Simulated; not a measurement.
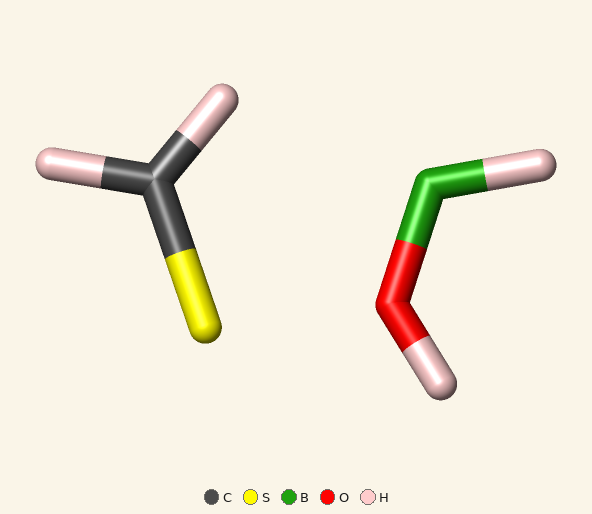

Starting geometry of the run.

Input file:

```yaml
crystal:
  periodic: [false, false, false]
  atoms:
    - {symbol: C, position_ang: [-0.922677, 0.993118, 0.888533]}
    - {symbol: S, position_ang: [-1.427844, -0.154817, -0.126479]}
    - {symbol: B, position_ang: [1.320570, -0.315808, -0.288901]}
    - {symbol: O, position_ang: [0.247143, -0.885491, -0.788145]}
    - {symbol: H, position_ang: [0.135126, 1.188027, 1.053353]}
    - {symbol: H, position_ang: [-1.665188, 1.584944, 1.419192]}
    - {symbol: H, position_ang: [0.153449, -1.607150, -1.429494]}
    - {symbol: H, position_ang: [2.343431, -0.704904, -0.642254]}
basis:
  gaussian: {orbitals: def2-SVP}
total_charge: 1
hamiltonian: {xc: pbe, dispersion: d4}
relax: {f_tol: 0.03, max_steps: 250}
```

Command:

```sh
dft run in.yaml --threads 2 --pin off --events-out ev --progress --plain --max-ram 4352MiB
```

What the program printed (its end):

```
mean field -14636.52243350 eV, -537.8822784398 hartree, gradient 1.9e-5 eV, S^2 0.000000; 1 other end points of the search recorded, 0 dependent functions left out
the calculation of the forces begins
reference -14636.52246230 eV, -537.8822794984 hartree; 19, 19 occupied and 61, 61 virtual orbitals, 892 factors
Total energy: -14636.64450241 eV, -537.8867643896 hartree
Atom 0 at    -1.038675     0.898650     0.805783 Å, force     0.009306     0.008342     0.007460 eV/Å
Atom 1 at    -2.327172     0.237340     0.228081 Å, force    -0.008336    -0.004086    -0.003657 eV/Å
Atom 2 at     1.047659    -0.314835    -0.287085 Å, force    -0.004381    -0.000820    -0.001314 eV/Å
Atom 3 at     0.307429    -1.109845    -0.988372 Å, force     0.003758     0.000090     0.000862 eV/Å
Atom 4 at     0.141019     0.507051     0.449959 Å, force     0.003333    -0.003549    -0.003446 eV/Å
Atom 5 at    -0.803780     1.709502     1.523676 Å, force    -0.002501    -0.003120    -0.002661 eV/Å
Atom 6 at     0.661062    -1.792881    -1.597588 Å, force    -0.003070     0.001616     0.001118 eV/Å
Atom 7 at     2.196467    -0.037062    -0.048649 Å, force     0.001890     0.001527     0.001639 eV/Å
Dipole moment:     0.768522    -0.102040    -0.096244 e Å
```

Timing: the calculation behind this (8 atoms in its input) took 19 s (wall time) on 2 threads of Arm Neoverse V2. The host was shared, so the time is rough. The program was a development build.
